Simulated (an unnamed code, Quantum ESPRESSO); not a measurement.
# Band offsets of the AlP/GaP(110) superlattice, 5 + 5 layers, a = 5.4 Å, part 3 of 7

How do the band edges meet in the AlP/GaP(110) superlattice, 5 + 5 layers, a = 5.4 Å?

Quantum ESPRESSO 7.5; plane-wave DFT, LDA, GBRV ultrasoft pseudopotentials; cross-check by the unnamed code with PAW datasets.

So far. Step 3 (SCF with pw.x of bulk AlP): The run needed 8 iterations to bring the estimated error under 1e-07 Ry.

### Step 7. Self-consistent run of bulk GaP

System of this step: GaP, zinc blende at a = 5.4 Å. Symmetry: F-43m, No. 216, cubic system. Conventional cell: a = 5.400 Å, b = 5.400 Å, c = 5.400 Å, α = 90.00°, β = 90.00°, γ = 90.00°. Nearest to Ga lie 4 P at 2.34 Å. Nearest to P lie 4 Ga at 2.34 Å. Farther neighbours are not listed.

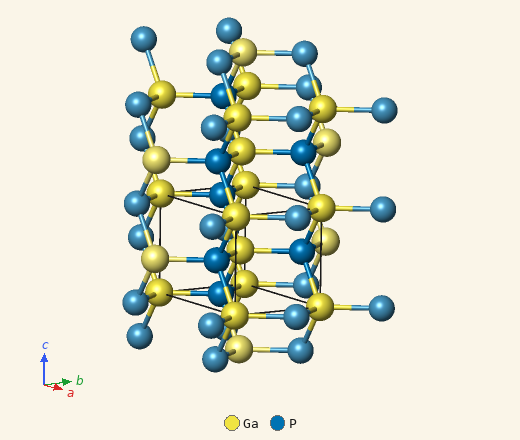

The cell of this step (gallium yellow, phosphorus blue). 1×1×2 cells are drawn. Some periodic images of atoms are drawn too.

The input, b.in:

```
&control
  prefix = 'b'
  outdir = './out'
  pseudo_dir = './pseudo'
  calculation = 'scf'
  tprnfor = .true.
/
&system
  ibrav = 0
  nat = 4
  ntyp = 2
  ecutwfc = 40
  ecutrho = 200
  occupations = 'smearing'
  smearing = 'fd'
  degauss = 0.002
/
&electrons
  conv_thr = 1e-07
  mixing_beta = 0.5
  electron_maxstep = 120
/
ATOMIC_SPECIES
  Ga  69.7230  ga_lda_v1.4.uspp.F.UPF
  P   30.9738  p_lda_v1.5.uspp.F.UPF
CELL_PARAMETERS angstrom
  5.40000000000000 0.00000000000000 0.00000000000000
  0.00000000000000 3.81837661840736 0.00000000000000
  0.00000000000000 0.00000000000000 3.81837661840736
ATOMIC_POSITIONS crystal
  Ga  0.000000000000 0.000000000000 0.000000000000
  P   0.250000000000 0.500000000000 0.000000000000
  Ga  0.500000000000 0.500000000000 0.500000000000
  P   0.750000000000 0.000000000000 0.500000000000
K_POINTS automatic
  6 8 8 0 0 0
```

Command:

```bash
> OMP_NUM_THREADS=1 mpirun -n 4 pw.x -nk 4 -in b.in > b.out
```

Log:

```text
[banner, memory and clock lines left out]
Program PWSCF v.7.5 starts

          URL

     Found identity + ( -0.5000 -0.5000 -0.5000) symmetry
     This is a supercell, fractional translations are disabled
     Message from routine setup:
     using ibrav=0 with symmetry is DISCOURAGED, use correct ibrav instead

     G-vector sticks info

     bravais-lattice index     =            0
     lattice parameter (alat)  =      10.2045  a.u.
     unit-cell volume          =     531.3099 (a.u.)^3
     number of atoms/cell      =            4
     number of atomic types    =            2
     number of electrons       =        48.00
     number of Kohn-Sham states=           29
     kinetic-energy cutoff     =      40.0000  Ry
     charge density cutoff     =     200.0000  Ry
     scf convergence threshold =      1.0E-07
     mixing beta               =       0.5000
     number of iterations used =            8  plain     mixing
     Exchange-correlation=  SLA  PZ   NOGX NOGC
                           (   1   1   0   0   0   0   0)

     celldm(1)=  10.204521  celldm(2)=   0.000000  celldm(3)=   0.000000
     celldm(4)=   0.000000  celldm(5)=   0.000000  celldm(6)=   0.000000

     crystal axes: (cart. coord. in units of alat)
               a(1) = (   1.000000   0.000000   0.000000 )
               a(2) = (   0.000000   0.707107   0.000000 )
               a(3) = (   0.000000   0.000000   0.707107 )

     reciprocal axes: (cart. coord. in units 2 pi/alat)
               b(1) = (  1.000000  0.000000  0.000000 )
               b(2) = (  0.000000  1.414214  0.000000 )
               b(3) = (  0.000000  0.000000  1.414214 )

     PseudoPot. # 1 for Ga read from file:
     ./pseudo/ga_lda_v1.4.uspp.F.UPF
     Pseudo is Ultrasoft + core correction, Zval = 19.0
     Generated by new atomic code, or converted to UPF format
     Using radial grid of  871 points,  6 beta functions with:
                l(1) =   0
                l(2) =   0
                l(3) =   1
                l(4) =   1
                l(5) =   2
                l(6) =   2
     Q(r) pseudized with  8 coefficients,  rinner =    1.250   1.250   1.250
                                                       1.250   1.250

     PseudoPot. # 2 for P  read from file:
     ./pseudo/p_lda_v1.5.uspp.F.UPF
     Pseudo is Ultrasoft + core correction, Zval =  5.0
     Generated by new atomic code, or converted to UPF format
     Using radial grid of  903 points,  6 beta functions with:
                l(1) =   0
                l(2) =   0
                l(3) =   1
                l(4) =   1
                l(5) =   2
                l(6) =   2
     Q(r) pseudized with  8 coefficients,  rinner =    1.300   1.300   1.300
                                                       1.300   1.300

     atomic species   valence    mass     pseudopotential
     Ga               19.00    69.72300     Ga( 1.00)
     P                 5.00    30.97380     P ( 1.00)

      8 Sym. Ops. (no inversion) found

   Cartesian axes

     site n.     atom                  positions (alat units)
         1        Ga     tau(   1) = (   0.0000000   0.0000000   0.0000000  )
         2        P      tau(   2) = (   0.2500000   0.3535534   0.0000000  )
         3        Ga     tau(   3) = (   0.5000000   0.3535534   0.3535534  )
         4        P      tau(   4) = (   0.7500000   0.0000000   0.3535534  )

     number of k points=    60  Fermi-Dirac smearing, width (Ry)=  0.0020
                       cart. coord. in units 2pi/alat
        k(    1) = (   0.0000000   0.0000000   0.0000000), wk =   0.0052083
        k(    2) = (   0.0000000   0.0000000   0.1767767), wk =   0.0208333
        k(    3) = (   0.0000000   0.0000000   0.3535534), wk =   0.0208333
        k(    4) = (   0.0000000   0.0000000   0.5303301), wk =   0.0208333
        k(    5) = (   0.0000000   0.0000000  -0.7071068), wk =   0.0104167
        k(    6) = (   0.0000000   0.1767767   0.1767767), wk =   0.0208333
        k(    7) = (   0.0000000   0.1767767   0.3535534), wk =   0.0416667
        k(    8) = (   0.0000000   0.1767767   0.5303301), wk =   0.0416667
        k(    9) = (   0.0000000   0.1767767  -0.7071068), wk =   0.0208333
        k(   10) = (   0.0000000   0.3535534   0.3535534), wk =   0.0208333
        k(   11) = (   0.0000000   0.3535534   0.5303301), wk =   0.0416667
        k(   12) = (   0.0000000   0.3535534  -0.7071068), wk =   0.0208333
        k(   13) = (   0.0000000   0.5303301   0.5303301), wk =   0.0208333
        k(   14) = (   0.0000000   0.5303301  -0.7071068), wk =   0.0208333
        k(   15) = (   0.0000000  -0.7071068  -0.7071068), wk =   0.0052083
        k(   16) = (   0.1666667   0.0000000   0.0000000), wk =   0.0104167
        k(   17) = (   0.1666667   0.0000000   0.1767767), wk =   0.0416667
        k(   18) = (   0.1666667   0.0000000   0.3535534), wk =   0.0416667
        k(   19) = (   0.1666667   0.0000000   0.5303301), wk =   0.0416667
        k(   20) = (   0.1666667   0.0000000  -0.7071068), wk =   0.0208333
        k(   21) = (   0.1666667   0.1767767   0.1767767), wk =   0.0416667
        k(   22) = (   0.1666667   0.1767767   0.3535534), wk =   0.0833333
        k(   23) = (   0.1666667   0.1767767   0.5303301), wk =   0.0833333
        k(   24) = (   0.1666667   0.1767767  -0.7071068), wk =   0.0416667
        k(   25) = (   0.1666667   0.3535534   0.3535534), wk =   0.0416667
        k(   26) = (   0.1666667   0.3535534   0.5303301), wk =   0.0833333
        k(   27) = (   0.1666667   0.3535534  -0.7071068), wk =   0.0416667
        k(   28) = (   0.1666667   0.5303301   0.5303301), wk =   0.0416667
        k(   29) = (   0.1666667   0.5303301  -0.7071068), wk =   0.0416667
        k(   30) = (   0.1666667  -0.7071068  -0.7071068), wk =   0.0104167
        k(   31) = (   0.3333333   0.0000000   0.0000000), wk =   0.0104167
        k(   32) = (   0.3333333   0.0000000   0.1767767), wk =   0.0416667
        k(   33) = (   0.3333333   0.0000000   0.3535534), wk =   0.0416667
        k(   34) = (   0.3333333   0.0000000   0.5303301), wk =   0.0416667
        k(   35) = (   0.3333333   0.0000000  -0.7071068), wk =   0.0208333
        k(   36) = (   0.3333333   0.1767767   0.1767767), wk =   0.0416667
        k(   37) = (   0.3333333   0.1767767   0.3535534), wk =   0.0833333
        k(   38) = (   0.3333333   0.1767767   0.5303301), wk =   0.0833333
        k(   39) = (   0.3333333   0.1767767  -0.7071068), wk =   0.0416667
        k(   40) = (   0.3333333   0.3535534   0.3535534), wk =   0.0416667
        k(   41) = (   0.3333333   0.3535534   0.5303301), wk =   0.0833333
[...]
11.0653  11.4090  12.1207  13.1402  13.4143

          k = 0.3333 0.3536 0.5303 (  2271 PWs)   bands (ev):

   -85.8683 -85.8682 -85.8681 -85.8679 -85.8678 -85.8677  -6.8989  -6.8906
    -6.7668  -6.7627  -6.7570  -6.7507  -6.7040  -6.7008  -6.6845  -6.6804
    -2.8477  -2.1451   1.2944   2.1204   3.9387   4.7979   5.9313   5.9853
    10.3936  11.0358  12.3426  13.2741  13.5146

          k = 0.3333 0.3536-0.7071 (  2264 PWs)   bands (ev):

   -85.8682 -85.8681 -85.8681 -85.8679 -85.8677 -85.8677  -6.8991  -6.8991
    -6.7628  -6.7627  -6.7521  -6.7519  -6.7039  -6.7038  -6.6800  -6.6798
    -2.3209  -2.3209   1.3703   1.3703   4.4683   4.4684   5.8072   5.8073
    10.4238  10.4238  12.9463  12.9463  14.1488

          k = 0.3333 0.5303 0.5303 (  2270 PWs)   bands (ev):

   -85.8683 -85.8681 -85.8681 -85.8679 -85.8677 -85.8677  -6.9061  -6.9025
    -6.7589  -6.7561  -6.7438  -6.7418  -6.7111  -6.7089  -6.6814  -6.6785
    -2.3429  -1.8533   1.1794   1.7374   3.6287   4.3050   5.2502   5.5627
    10.1622  11.2917  11.8641  13.2843  13.4272

          k = 0.3333 0.5303-0.7071 (  2270 PWs)   bands (ev):

   -85.8683 -85.8681 -85.8681 -85.8679 -85.8677 -85.8677  -6.9086  -6.9086
    -6.7546  -6.7546  -6.7390  -6.7388  -6.7127  -6.7126  -6.6784  -6.6782
    -1.8958  -1.8958   1.2240   1.2241   4.0071   4.0071   5.0951   5.0951
    10.6110  10.6110  12.3365  12.3365  14.4114

          k = 0.3333-0.7071-0.7071 (  2284 PWs)   bands (ev):

   -85.8684 -85.8682 -85.8682 -85.8680 -85.8678 -85.8678  -6.9128  -6.9128
    -6.7510  -6.7510  -6.7352  -6.7351  -6.7150  -6.7149  -6.6774  -6.6771
    -1.6615  -1.6615   1.0226   1.0227   4.3128   4.3128   4.4160   4.4160
    11.1960  11.1960  11.4141  11.4141  15.4035

          k =-0.5000 0.0000 0.0000 (  2236 PWs)   bands (ev):

   -85.8680 -85.8680 -85.8679 -85.8676 -85.8676 -85.8675  -6.8745  -6.8741
    -6.7662  -6.7662  -6.7658  -6.7658  -6.7103  -6.7099  -6.6796  -6.6793
    -3.8029  -3.8029   4.1017   4.1017   6.0852   6.0852   6.0853   6.0853
     9.8678   9.8678  11.4844  11.4844  14.5836

          k =-0.5000 0.0000 0.1768 (  2266 PWs)   bands (ev):

   -85.8682 -85.8682 -85.8681 -85.8678 -85.8678 -85.8677  -6.8741  -6.8738
    -6.7699  -6.7696  -6.7673  -6.7669  -6.7069  -6.7066  -6.6803  -6.6800
    -3.6831  -3.6831   3.6278   3.6278   5.9637   5.9637   6.1609   6.1610
    10.3836  10.3836  11.8299  11.8299  13.6965

          k =-0.5000 0.0000 0.3536 (  2282 PWs)   bands (ev):

   -85.8683 -85.8683 -85.8682 -85.8679 -85.8679 -85.8678  -6.8776  -6.8774
    -6.7746  -6.7744  -6.7700  -6.7697  -6.6982  -6.6978  -6.6818  -6.6815
    -3.3523  -3.3522   2.5070   2.5070   6.0905   6.0905   6.3582   6.3582
    10.5133  10.5134  12.1922  12.1922  13.4727

          k =-0.5000 0.0000 0.5303 (  2268 PWs)   bands (ev):

   -85.8683 -85.8682 -85.8680 -85.8679 -85.8678 -85.8676  -6.8861  -6.8859
    -6.7747  -6.7746  -6.7728  -6.7725  -6.6882  -6.6879  -6.6831  -6.6828
    -2.9266  -2.9266   1.4372   1.4372   6.4554   6.4555   6.5813   6.5813
     9.8449   9.8449  12.3204  12.3206  12.7604

          k =-0.5000 0.0000-0.7071 (  2316 PWs)   bands (ev):

   -85.8686 -85.8685 -85.8684 -85.8682 -85.8681 -85.8680  -6.8907  -6.8906
    -6.7741  -6.7740  -6.7738  -6.7738  -6.6838  -6.6836  -6.6835  -6.6834
    -2.7000  -2.6999   0.9767   0.9768   6.6834   6.6834   6.6836   6.6836
     9.4376   9.4376  12.4747  12.4747  12.4748

          k =-0.5000 0.1768 0.1768 (  2262 PWs)   bands (ev):

   -85.8682 -85.8682 -85.8681 -85.8678 -85.8677 -85.8677  -6.8742  -6.8739
    -6.7720  -6.7717  -6.7675  -6.7673  -6.7043  -6.7039  -6.6817  -6.6814
    -3.5643  -3.5642   3.3948   3.3948   5.3256   5.3256   6.5182   6.5182
    11.0585  11.0585  11.8925  11.8925  13.1560

          k =-0.5000 0.1768 0.3536 (  2282 PWs)   bands (ev):

   -85.8683 -85.8683 -85.8682 -85.8679 -85.8679 -85.8678  -6.8784  -6.8782
    -6.7733  -6.7730  -6.7687  -6.7685  -6.6969  -6.6966  -6.6847  -6.6844
    -3.2357  -3.2356   2.5143   2.5143   5.1465   5.1465   6.6888   6.6888
    11.0229  11.0229  12.2756  12.2756  13.4080

          k =-0.5000 0.1768 0.5303 (  2262 PWs)   bands (ev):

   -85.8682 -85.8681 -85.8680 -85.8678 -85.8677 -85.8676  -6.8872  -6.8870
    -6.7720  -6.7718  -6.7692  -6.7692  -6.6883  -6.6880  -6.6867  -6.6864
    -2.8124  -2.8123   1.5035   1.5035   5.4783   5.4783   6.6368   6.6368
    10.4486  10.4486  12.4078  12.4080  12.9398

          k =-0.5000 0.1768-0.7071 (  2272 PWs)   bands (ev):

   -85.8684 -85.8682 -85.8681 -85.8679 -85.8677 -85.8677  -6.8917  -6.8916
    -6.7723  -6.7721  -6.7683  -6.7681  -6.6879  -6.6876  -6.6839  -6.6836
    -2.5867  -2.5867   1.0541   1.0541   5.7816   5.7816   6.4585   6.4586
    10.2675  10.2676  12.1760  12.1761  12.9808

          k =-0.5000 0.3536 0.3536 (  2270 PWs)   bands (ev):

   -85.8683 -85.8681 -85.8681 -85.8679 -85.8677 -85.8677  -6.8837  -6.8836
    -6.7697  -6.7695  -6.7639  -6.7639  -6.6936  -6.6932  -6.6901  -6.6898
    -2.9125  -2.9125   2.2924   2.2924   4.2828   4.2828   6.5921   6.5922
    10.9365  10.9365  13.4950  13.4951  13.6536

          k =-0.5000 0.3536 0.5303 (  2274 PWs)   bands (ev):

   -85.8683 -85.8682 -85.8681 -85.8679 -85.8678 -85.8677  -6.8923  -6.8922
    -6.7679  -6.7678  -6.7568  -6.7566  -6.6962  -6.6959  -6.6868  -6.6865
    -2.4946  -2.4946   1.6042   1.6043   4.2874   4.2874   6.1520   6.1520
    10.9563  10.9563  12.6937  12.6937  14.0508

          k =-0.5000 0.3536-0.7071 (  2256 PWs)   bands (ev):

   -85.8683 -85.8680 -85.8680 -85.8678 -85.8676 -85.8676  -6.8964  -6.8964
    -6.7675  -6.7674  -6.7538  -6.7536  -6.6978  -6.6975  -6.6839  -6.6836
    -2.2711  -2.2711   1.2135   1.2136   4.5083   4.5083   5.8184   5.8184
    11.2651  11.2651  12.0053  12.0054  14.2888

          k =-0.5000 0.5303 0.5303 (  2276 PWs)   bands (ev):

   -85.8684 -85.8682 -85.8681 -85.8680 -85.8678 -85.8677  -6.8998  -6.8998
    -6.7637  -6.7637  -6.7443  -6.7441  -6.7039  -6.7036  -6.6847  -6.6844
    -2.0812  -2.0812   1.4369   1.4370   3.7898   3.7898   5.4140   5.4140
    11.3825  11.3825  13.2890  13.2891  13.3743

          k =-0.5000 0.5303-0.7071 (  2264 PWs)   bands (ev):

   -85.8682 -85.8681 -85.8680 -85.8679 -85.8677 -85.8676  -6.9034  -6.9034
    -6.7619  -6.7619  -6.7399  -6.7397  -6.7065  -6.7063  -6.6832  -6.6828
    -1.8583  -1.8583   1.2112   1.2113   3.8818   3.8818   4.9554   4.9554
    11.9047  11.9047  12.5196  12.5196  13.8840

          k =-0.5000-0.7071-0.7071 (  2288 PWs)   bands (ev):

   -85.8683 -85.8683 -85.8683 -85.8679 -85.8679 -85.8679  -6.9067  -6.9067
    -6.7593  -6.7593  -6.7355  -6.7353  -6.7092  -6.7090  -6.6824  -6.6820
    -1.6342  -1.6342   1.0827   1.0828   4.1020   4.1020   4.2453   4.2453
    12.4522  12.4522  12.7335  12.7335  13.8998

     the Fermi energy is     8.5253 ev

!    total energy              =    -861.18684126 Ry
     estimated scf accuracy    <       0.00000009 Ry
     smearing contrib. (-TS)   =      -0.00000000 Ry
     internal energy E=F+TS    =    -861.18684126 Ry

     The total energy is F=E-TS. E is the sum of the following terms:
     one-electron contribution =    -787.38228837 Ry
     hartree contribution      =     410.35384070 Ry
     xc contribution           =    -107.43819648 Ry
     ewald contribution        =    -376.72019711 Ry

     convergence has been achieved in   9 iterations

     Forces acting on atoms (cartesian axes, Ry/au):

     atom    1 type  1   force =     0.00000000    0.00000000    0.00000000
     atom    2 type  2   force =     0.00000036    0.00000000    0.00000000
     atom    3 type  1   force =     0.00000000    0.00000000    0.00000000
     atom    4 type  2   force =    -0.00000036    0.00000000    0.00000000

     Total force =     0.000001     Total SCF correction =     0.000048
     SCF correction compared to forces is large: reduce conv_thr to get better values

     XML data file, charge density, pseudopotentials, collected wavefunctions

```

Numbers from this step:

* free energy: -11717.0439 eV
* Fermi energy: 8.525 eV

[end of part 3 of 7]

[Logs are printed without paths, hosts, clocks, repeated set-up lines and the standing remarks that a program may print on its own settings, such as how far it seeks lower states.]

[Hosts, paths, dates, database ids (printed as entryN), source tags and the programs' standing remarks are cut or masked in the printed files.]

[Maps of the electrostatic potential energy from the unnamed code leave out the sawtooth potential of an applied field or a dipole correction, so their vacuum need not be flat; planar profiles and work functions include it.]
